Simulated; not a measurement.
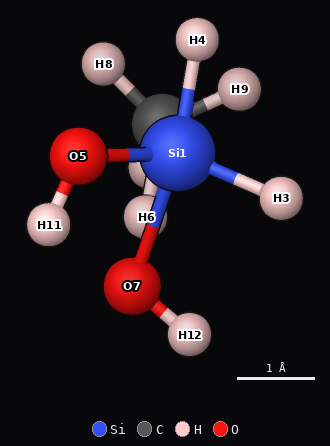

The starting structure (ball-and-stick view, seen at an oblique angle; atoms are numbered from 1 in the order of the input). Bond lengths as drawn: C–H 1.11 to 1.35 Å, H–O 0.98 Å, H–Si 1.51 Å and O–Si 1.68 to 1.97 Å.

# Run report: CH8O2Si, molecular dynamics (part 1 of 3)

The run: molecular dynamics of CH8O2Si. Method and program: RKS PBE-D4/def2-SVP.

It belongs to a series of runs on one base structure; here: dynamics from the highest image of the converged band. Figures and captions count atoms from 1; the log counts them from 0 in places.

## The input
```yaml
crystal:
  periodic: [false, false, false]
  atoms:
    - { symbol: Si, position_ang: [-0.695295, 0.539474, 0.238447] }
    - { symbol: C, position_ang: [0.453954, -1.346269, 0.325902] }
    - { symbol: H, position_ang: [-1.801379, 0.469248, -0.792644] }
    - { symbol: H, position_ang: [-1.364893, 0.001262, 1.481941] }
    - { symbol: O, position_ang: [-0.167265, 1.991545, 0.905507] }
    - { symbol: H, position_ang: [0.697392, -0.376538, -0.582748] }
    - { symbol: O, position_ang: [0.643954, 0.757534, -1.188245] }
    - { symbol: H, position_ang: [0.835738, -1.255064, 1.360192] }
    - { symbol: H, position_ang: [-0.454576, -1.980168, 0.313668] }
    - { symbol: H, position_ang: [1.226499, -1.901502, -0.258488] }
    - { symbol: H, position_ang: [0.403098, 2.451386, 0.260251] }
    - { symbol: H, position_ang: [0.222774, 0.649191, -2.063781] }
basis:
  gaussian: { orbitals: def2-SVP }
hamiltonian:
  xc: pbe
  dispersion: d4
md:
  timestep: 0.5
  n_steps: 200
  ensemble: nve
  temperature: 300.0
  initial_velocities: maxwell_boltzmann
  seed: 8692
```

Run as:
```bash
dft run input.yaml --threads 2 --pin off --max-ram 3072MiB --backend cpu --events-out ev --progress --plain --runs-dir out
```

## What the program printed
```
Engine: dft, x86_64-unknown-linux-gnu
Functional definition: PBE
  parameter kappa = 0.804
  parameter beta = 0.06672455060314922
  exchange = pbe_x(kappa = kappa, mu = beta*pi^2/3)
  correlation = pbe_c(beta = beta)
1104 factors; their error is unknown
mean field evaluation 1: about -13109.1521 eV, gradient 8.1e1 eV
mean field evaluation 2: about -13072.5950 eV, gradient 1.5e2 eV
mean field evaluation 4: about -13121.7182 eV, gradient 1.0e1 eV
mean field evaluation 8: about -13121.9759 eV, gradient 3.4e-1 eV
mean field evaluation 16: about -13121.9219 eV, gradient 8.7e-5 eV
mean field -13121.92194257 eV, -482.2217370311 hartree, gradient 3.0e-5 eV, S^2 0.000000; 0 other end points of the search recorded, 0 dependent functions left out
the calculation of the forces begins
reference -13121.92197822 eV, -482.2217383414 hartree; 22, 22 occupied and 78, 78 virtual orbitals, 1104 factors
md step     0: t =     0.00 fs  T =   300.0 K  F+E_penalty+E_count = -13122.12500988 eV  E_kin = 0.387780 eV  conserved = -13121.73722988 eV  (27 SCF iters)
these checks for a lower state are left out or cut short: starts, cluster_reference, orbital_swaps, neighbouring_geometries, increment
1104 factors; their error is unknown
mean field -13121.91567152 eV, -482.2215065744 hartree, gradient 1.6e-5 eV, S^2 0.000000; 0 other end points of the search recorded, 0 dependent functions left out
the calculation of the forces begins
reference -13121.91570707 eV, -482.2215078810 hartree; 22, 22 occupied and 78, 78 virtual orbitals, 1104 factors
md step     1: t =     0.50 fs  T =   295.3 K  F+E_penalty+E_count = -13122.11875562 eV  E_kin = 0.381701 eV  conserved = -13121.73705437 eV  (31 SCF iters, 3 dispersion substeps)
[... from here on the SCF iterations and repeated set-up lines of each step are left out, up to the last step ...]
md step     2: t =     1.00 fs  T =   282.4 K  F+E_penalty+E_count = -13122.10175660 eV  E_kin = 0.365004 eV  conserved = -13121.73675257 eV  (31 SCF iters, 3 dispersion substeps)
md step     3: t =     1.50 fs  T =   264.6 K  F+E_penalty+E_count = -13122.07845730 eV  E_kin = 0.342005 eV  conserved = -13121.73645233 eV  (31 SCF iters, 3 dispersion substeps)
md step     4: t =     2.00 fs  T =   245.4 K  F+E_penalty+E_count = -13122.05341675 eV  E_kin = 0.317156 eV  conserved = -13121.73626080 eV  (31 SCF iters, 3 dispersion substeps)
md step     5: t =     2.50 fs  T =   227.0 K  F+E_penalty+E_count = -13122.02967624 eV  E_kin = 0.293464 eV  conserved = -13121.73621174 eV  (31 SCF iters, 3 dispersion substeps)
md step     6: t =     3.00 fs  T =   210.4 K  F+E_penalty+E_count = -13122.00821294 eV  E_kin = 0.271953 eV  conserved = -13121.73626024 eV  (31 SCF iters, 3 dispersion substeps)
md step     7: t =     3.50 fs  T =   195.1 K  F+E_penalty+E_count = -13121.98853115 eV  E_kin = 0.252198 eV  conserved = -13121.73633332 eV  (31 SCF iters, 3 dispersion substeps)
md step     8: t =     4.00 fs  T =   180.5 K  F+E_penalty+E_count = -13121.96971000 eV  E_kin = 0.233330 eV  conserved = -13121.73638009 eV  (31 SCF iters, 3 dispersion substeps)
md step     9: t =     4.50 fs  T =   166.2 K  F+E_penalty+E_count = -13121.95117891 eV  E_kin = 0.214792 eV  conserved = -13121.73638691 eV  (32 SCF iters, 3 dispersion substeps)
md step    10: t =     5.00 fs  T =   152.1 K  F+E_penalty+E_count = -13121.93296022 eV  E_kin = 0.196597 eV  conserved = -13121.73636287 eV  (32 SCF iters, 3 dispersion substeps)
md step    11: t =     5.50 fs  T =   138.7 K  F+E_penalty+E_count = -13121.91556458 eV  E_kin = 0.179247 eV  conserved = -13121.73631757 eV  (32 SCF iters, 3 dispersion substeps)
md step    12: t =     6.00 fs  T =   126.6 K  F+E_penalty+E_count = -13121.89984242 eV  E_kin = 0.163588 eV  conserved = -13121.73625414 eV  (32 SCF iters, 3 dispersion substeps)
md step    13: t =     6.50 fs  T =   116.6 K  F+E_penalty+E_count = -13121.88692120 eV  E_kin = 0.150747 eV  conserved = -13121.73617385 eV  (31 SCF iters, 3 dispersion substeps)
md step    14: t =     7.00 fs  T =   109.9 K  F+E_penalty+E_count = -13121.87815531 eV  E_kin = 0.142066 eV  conserved = -13121.73608923 eV  (32 SCF iters, 3 dispersion substeps)
md step    15: t =     7.50 fs  T =   107.5 K  F+E_penalty+E_count = -13121.87491786 eV  E_kin = 0.138891 eV  conserved = -13121.73602697 eV  (32 SCF iters, 3 dispersion substeps)
md step    16: t =     8.00 fs  T =   110.0 K  F+E_penalty+E_count = -13121.87819228 eV  E_kin = 0.142175 eV  conserved = -13121.73601728 eV  (32 SCF iters, 3 dispersion substeps)
md step    17: t =     8.50 fs  T =   117.7 K  F+E_penalty+E_count = -13121.88815644 eV  E_kin = 0.152090 eV  conserved = -13121.73606604 eV  (30 SCF iters, 3 dispersion substeps)
md step    18: t =     9.00 fs  T =   130.0 K  F+E_penalty+E_count = -13121.90412918 eV  E_kin = 0.167986 eV  conserved = -13121.73614295 eV  (32 SCF iters, 3 dispersion substeps)
md step    19: t =     9.50 fs  T =   146.1 K  F+E_penalty+E_count = -13121.92505186 eV  E_kin = 0.188854 eV  conserved = -13121.73619830 eV  (32 SCF iters, 3 dispersion substeps)
md step    20: t =    10.00 fs  T =   165.6 K  F+E_penalty+E_count = -13121.95021024 eV  E_kin = 0.213999 eV  conserved = -13121.73621132 eV  (30 SCF iters, 3 dispersion substeps)
md step    21: t =    10.50 fs  T =   188.2 K  F+E_penalty+E_count = -13121.97951787 eV  E_kin = 0.243295 eV  conserved = -13121.73622249 eV  (30 SCF iters, 3 dispersion substeps)
md step    22: t =    11.00 fs  T =   214.0 K  F+E_penalty+E_count = -13122.01292048 eV  E_kin = 0.276608 eV  conserved = -13121.73631289 eV  (31 SCF iters, 3 dispersion substeps)
md step    23: t =    11.50 fs  T =   241.9 K  F+E_penalty+E_count = -13122.04924719 eV  E_kin = 0.312706 eV  conserved = -13121.73654099 eV  (30 SCF iters, 3 dispersion substeps)
md step    24: t =    12.00 fs  T =   269.6 K  F+E_penalty+E_count = -13122.08542418 eV  E_kin = 0.348532 eV  conserved = -13121.73689265 eV  (29 SCF iters, 3 dispersion substeps)
md step    25: t =    12.50 fs  T =   293.6 K  F+E_penalty+E_count = -13122.11676910 eV  E_kin = 0.379489 eV  conserved = -13121.73728051 eV  (30 SCF iters, 3 dispersion substeps)
md step    26: t =    13.00 fs  T =   310.1 K  F+E_penalty+E_count = -13122.13837846 eV  E_kin = 0.400806 eV  conserved = -13121.73757203 eV  (30 SCF iters, 3 dispersion substeps)
md step    27: t =    13.50 fs  T =   316.8 K  F+E_penalty+E_count = -13122.14717346 eV  E_kin = 0.409557 eV  conserved = -13121.73761617 eV  (30 SCF iters, 3 dispersion substeps)
md step    28: t =    14.00 fs  T =   314.7 K  F+E_penalty+E_count = -13122.14411024 eV  E_kin = 0.406819 eV  conserved = -13121.73729121 eV  (30 SCF iters, 3 dispersion substeps)
md step    29: t =    14.50 fs  T =   308.8 K  F+E_penalty+E_count = -13122.13574380 eV  E_kin = 0.399132 eV  conserved = -13121.73661178 eV  (30 SCF iters, 3 dispersion substeps)
md step    30: t =    15.00 fs  T =   307.7 K  F+E_penalty+E_count = -13122.13360160 eV  E_kin = 0.397761 eV  conserved = -13121.73584023 eV  (30 SCF iters, 3 dispersion substeps)
md step    31: t =    15.50 fs  T =   320.7 K  F+E_penalty+E_count = -13122.14996513 eV  E_kin = 0.414536 eV  conserved = -13121.73542874 eV  (30 SCF iters, 3 dispersion substeps)
md step    32: t =    16.00 fs  T =   352.4 K  F+E_penalty+E_count = -13122.19116004 eV  E_kin = 0.455452 eV  conserved = -13121.73570787 eV  (29 SCF iters, 3 dispersion substeps)
md step    33: t =    16.50 fs  T =   399.4 K  F+E_penalty+E_count = -13122.25287176 eV  E_kin = 0.516304 eV  conserved = -13121.73656778 eV  (30 SCF iters, 3 dispersion substeps)
md step    34: t =    17.00 fs  T =   452.0 K  F+E_penalty+E_count = -13122.32183367 eV  E_kin = 0.584316 eV  conserved = -13121.73751758 eV  (29 SCF iters, 3 dispersion substeps)
md step    35: t =    17.50 fs  T =   499.0 K  F+E_penalty+E_count = -13122.38305641 eV  E_kin = 0.644989 eV  conserved = -13121.73806745 eV  (30 SCF iters, 3 dispersion substeps)
md step    36: t =    18.00 fs  T =   533.1 K  F+E_penalty+E_count = -13122.42719037 eV  E_kin = 0.689149 eV  conserved = -13121.73804116 eV  (30 SCF iters, 3 dispersion substeps)
md step    37: t =    18.50 fs  T =   553.8 K  F+E_penalty+E_count = -13122.45344656 eV  E_kin = 0.715860 eV  conserved = -13121.73758651 eV  (29 SCF iters, 3 dispersion substeps)
md step    38: t =    19.00 fs  T =   565.3 K  F+E_penalty+E_count = -13122.46768493 eV  E_kin = 0.730688 eV  conserved = -13121.73699648 eV  (30 SCF iters, 3 dispersion substeps)
md step    39: t =    19.50 fs  T =   573.8 K  F+E_penalty+E_count = -13122.47816474 eV  E_kin = 0.741639 eV  conserved = -13121.73652616 eV  (30 SCF iters, 3 dispersion substeps)
md step    40: t =    20.00 fs  T =   584.4 K  F+E_penalty+E_count = -13122.49168212 eV  E_kin = 0.755384 eV  conserved = -13121.73629829 eV  (30 SCF iters, 3 dispersion substeps)
md step    41: t =    20.50 fs  T =   599.8 K  F+E_penalty+E_count = -13122.51161815 eV  E_kin = 0.775325 eV  conserved = -13121.73629344 eV  (30 SCF iters, 3 dispersion substeps)
md step    42: t =    21.00 fs  T =   620.2 K  F+E_penalty+E_count = -13122.53812428 eV  E_kin = 0.801725 eV  conserved = -13121.73639932 eV  (30 SCF iters, 3 dispersion substeps)
md step    43: t =    21.50 fs  T =   644.6 K  F+E_penalty+E_count = -13122.56973406 eV  E_kin = 0.833244 eV  conserved = -13121.73649022 eV  (30 SCF iters, 3 dispersion substeps)
md step    44: t =    22.00 fs  T =   672.1 K  F+E_penalty+E_count = -13122.60521842 eV  E_kin = 0.868721 eV  conserved = -13121.73649705 eV  (30 SCF iters, 3 dispersion substeps)
md step    45: t =    22.50 fs  T =   702.6 K  F+E_penalty+E_count = -13122.64462126 eV  E_kin = 0.908184 eV  conserved = -13121.73643715 eV  (29 SCF iters, 3 dispersion substeps)
md step    46: t =    23.00 fs  T =   737.0 K  F+E_penalty+E_count = -13122.68901984 eV  E_kin = 0.952625 eV  conserved = -13121.73639530 eV  (29 SCF iters, 3 dispersion substeps)
md step    47: t =    23.50 fs  T =   775.8 K  F+E_penalty+E_count = -13122.73926682 eV  E_kin = 1.002788 eV  conserved = -13121.73647871 eV  (29 SCF iters, 3 dispersion substeps)
md step    48: t =    24.00 fs  T =   818.2 K  F+E_penalty+E_count = -13122.79439761 eV  E_kin = 1.057634 eV  conserved = -13121.73676345 eV  (29 SCF iters, 3 dispersion substeps)
md step    49: t =    24.50 fs  T =   861.3 K  F+E_penalty+E_count = -13122.85052955 eV  E_kin = 1.113285 eV  conserved = -13121.73724481 eV  (29 SCF iters, 3 dispersion substeps)
md step    50: t =    25.00 fs  T =   899.9 K  F+E_penalty+E_count = -13122.90104745 eV  E_kin = 1.163257 eV  conserved = -13121.73778998 eV  (29 SCF iters, 3 dispersion substeps)
md step    51: t =    25.50 fs  T =   928.8 K  F+E_penalty+E_count = -13122.93869611 eV  E_kin = 1.200555 eV  conserved = -13121.73814089 eV  (29 SCF iters, 3 dispersion substeps)
md step    52: t =    26.00 fs  T =   944.9 K  F+E_penalty+E_count = -13122.95944347 eV  E_kin = 1.221425 eV  conserved = -13121.73801803 eV  (29 SCF iters, 3 dispersion substeps)
md step    53: t =    26.50 fs  T =   950.9 K  F+E_penalty+E_count = -13122.96642976 eV  E_kin = 1.229083 eV  conserved = -13121.73734660 eV  (29 SCF iters, 3 dispersion substeps)
md step    54: t =    27.00 fs  T =   954.9 K  F+E_penalty+E_count = -13122.97070684 eV  E_kin = 1.234260 eV  conserved = -13121.73644640 eV  (27 SCF iters, 3 dispersion substeps)
md step    55: t =    27.50 fs  T =   967.3 K  F+E_penalty+E_count = -13122.98627391 eV  E_kin = 1.250378 eV  conserved = -13121.73589543 eV  (29 SCF iters, 3 dispersion substeps)
md step    56: t =    28.00 fs  T =   994.6 K  F+E_penalty+E_count = -13123.02165035 eV  E_kin = 1.285607 eV  conserved = -13121.73604294 eV  (30 SCF iters, 3 dispersion substeps)
md step    57: t =    28.50 fs  T =  1035.2 K  F+E_penalty+E_count = -13123.07482528 eV  E_kin = 1.338130 eV  conserved = -13121.73669522 eV  (29 SCF iters, 3 dispersion substeps)
md step    58: t =    29.00 fs  T =  1082.0 K  F+E_penalty+E_count = -13123.13590803 eV  E_kin = 1.398541 eV  conserved = -13121.73736690 eV  (28 SCF iters, 3 dispersion substeps)
md step    59: t =    29.50 fs  T =  1126.7 K  F+E_penalty+E_count = -13123.19410434 eV  E_kin = 1.456361 eV  conserved = -13121.73774309 eV  (29 SCF iters, 3 dispersion substeps)
md step    60: t =    30.00 fs  T =  1164.2 K  F+E_penalty+E_count = -13123.24262227 eV  E_kin = 1.504808 eV  conserved = -13121.73781386 eV  (29 SCF iters, 3 dispersion substeps)
md step    61: t =    30.50 fs  T =  1192.6 K  F+E_penalty+E_count = -13123.27928421 eV  E_kin = 1.541580 eV  conserved = -13121.73770458 eV  (30 SCF iters, 3 dispersion substeps)
md step    62: t =    31.00 fs  T =  1212.6 K  F+E_penalty+E_count = -13123.30496106 eV  E_kin = 1.567454 eV  conserved = -13121.73750730 eV  (29 SCF iters, 3 dispersion substeps)
md step    63: t =    31.50 fs  T =  1226.2 K  F+E_penalty+E_count = -13123.32223611 eV  E_kin = 1.584986 eV  conserved = -13121.73724980 eV  (29 SCF iters, 3 dispersion substeps)
md step    64: t =    32.00 fs  T =  1236.2 K  F+E_penalty+E_count = -13123.33488198 eV  E_kin = 1.597937 eV  conserved = -13121.73694534 eV  (29 SCF iters, 3 dispersion substeps)
md step    65: t =    32.50 fs  T =  1246.2 K  F+E_penalty+E_count = -13123.34753288 eV  E_kin = 1.610899 eV  conserved = -13121.73663397 eV  (30 SCF iters, 3 dispersion substeps)
md step    66: t =    33.00 fs  T =  1259.9 K  F+E_penalty+E_count = -13123.36496443 eV  E_kin = 1.628575 eV  conserved = -13121.73638894 eV  (29 SCF iters, 3 dispersion substeps)
md step    67: t =    33.50 fs  T =  1280.1 K  F+E_penalty+E_count = -13123.39092242 eV  E_kin = 1.654632 eV  conserved = -13121.73629088 eV  (30 SCF iters, 3 dispersion substeps)
md step    68: t =    34.00 fs  T =  1307.8 K  F+E_penalty+E_count = -13123.42687122 eV  E_kin = 1.690475 eV  conserved = -13121.73639666 eV  (30 SCF iters, 3 dispersion substeps)
md step    69: t =    34.50 fs  T =  1341.8 K  F+E_penalty+E_count = -13123.47114224 eV  E_kin = 1.734430 eV  conserved = -13121.73671241 eV  (29 SCF iters, 3 dispersion substeps)
md step    70: t =    35.00 fs  T =  1378.4 K  F+E_penalty+E_count = -13123.51891042 eV  E_kin = 1.781738 eV  conserved = -13121.73717237 eV  (29 SCF iters, 3 dispersion substeps)
md step    71: t =    35.50 fs  T =  1412.4 K  F+E_penalty+E_count = -13123.56331069 eV  E_kin = 1.825680 eV  conserved = -13121.73763110 eV  (29 SCF iters, 3 dispersion substeps)
md step    72: t =    36.00 fs  T =  1438.9 K  F+E_penalty+E_count = -13123.59776159 eV  E_kin = 1.859874 eV  conserved = -13121.73788742 eV  (29 SCF iters, 3 dispersion substeps)
md step    73: t =    36.50 fs  T =  1455.4 K  F+E_penalty+E_count = -13123.61902632 eV  E_kin = 1.881259 eV  conserved = -13121.73776736 eV  (29 SCF iters, 3 dispersion substeps)
md step    74: t =    37.00 fs  T =  1464.0 K  F+E_penalty+E_count = -13123.62968114 eV  E_kin = 1.892421 eV  conserved = -13121.73725976 eV  (29 SCF iters, 3 dispersion substeps)
md step    75: t =    37.50 fs  T =  1471.0 K  F+E_penalty+E_count = -13123.63800809 eV  E_kin = 1.901394 eV  conserved = -13121.73661410 eV  (28 SCF iters, 3 dispersion substeps)
md step    76: t =    38.00 fs  T =  1483.7 K  F+E_penalty+E_count = -13123.65403523 eV  E_kin = 1.917776 eV  conserved = -13121.73625907 eV  (28 SCF iters, 3 dispersion substeps)
md step    77: t =    38.50 fs  T =  1506.0 K  F+E_penalty+E_count = -13123.68316930 eV  E_kin = 1.946678 eV  conserved = -13121.73649174 eV  (28 SCF iters, 3 dispersion substeps)
md step    78: t =    39.00 fs  T =  1535.5 K  F+E_penalty+E_count = -13123.72198137 eV  E_kin = 1.984805 eV  conserved = -13121.73717638 eV  (28 SCF iters, 3 dispersion substeps)
md step    79: t =    39.50 fs  T =  1564.6 K  F+E_penalty+E_count = -13123.76025887 eV  E_kin = 2.022437 eV  conserved = -13121.73782232 eV  (28 SCF iters, 3 dispersion substeps)
md step    80: t =    40.00 fs  T =  1586.1 K  F+E_penalty+E_count = -13123.78813729 eV  E_kin = 2.050132 eV  conserved = -13121.73800520 eV  (27 SCF iters, 3 dispersion substeps)
md step    81: t =    40.50 fs  T =  1597.3 K  F+E_penalty+E_count = -13123.80237011 eV  E_kin = 2.064682 eV  conserved = -13121.73768841 eV  (29 SCF iters, 3 dispersion substeps)
md step    82: t =    41.00 fs  T =  1601.4 K  F+E_penalty+E_count = -13123.80711163 eV  E_kin = 2.069956 eV  conserved = -13121.73715569 eV  (27 SCF iters, 3 dispersion substeps)
md step    83: t =    41.50 fs  T =  1603.9 K  F+E_penalty+E_count = -13123.80996067 eV  E_kin = 2.073238 eV  conserved = -13121.73672251 eV  (27 SCF iters, 3 dispersion substeps)
md step    84: t =    42.00 fs  T =  1609.8 K  F+E_penalty+E_count = -13123.81730203 eV  E_kin = 2.080767 eV  conserved = -13121.73653500 eV  (28 SCF iters, 3 dispersion substeps)
md step    85: t =    42.50 fs  T =  1621.1 K  F+E_penalty+E_count = -13123.83195126 eV  E_kin = 2.095382 eV  conserved = -13121.73656942 eV  (28 SCF iters, 3 dispersion substeps)
md step    86: t =    43.00 fs  T =  1637.5 K  F+E_penalty+E_count = -13123.85331374 eV  E_kin = 2.116583 eV  conserved = -13121.73673114 eV  (29 SCF iters, 3 dispersion substeps)
md step    87: t =    43.50 fs  T =  1657.0 K  F+E_penalty+E_count = -13123.87873740 eV  E_kin = 2.141811 eV  conserved = -13121.73692665 eV  (29 SCF iters, 3 dispersion substeps)
```

Time and hardware: the PBE-D4/def2-SVP dynamics run behind this (12 atoms in its input) took 3.5 min on 2 threads of Intel Xeon Platinum 8488C (Sapphire Rapids), with a peak memory of 0.16 GiB. The host was shared, and the program was a development build.
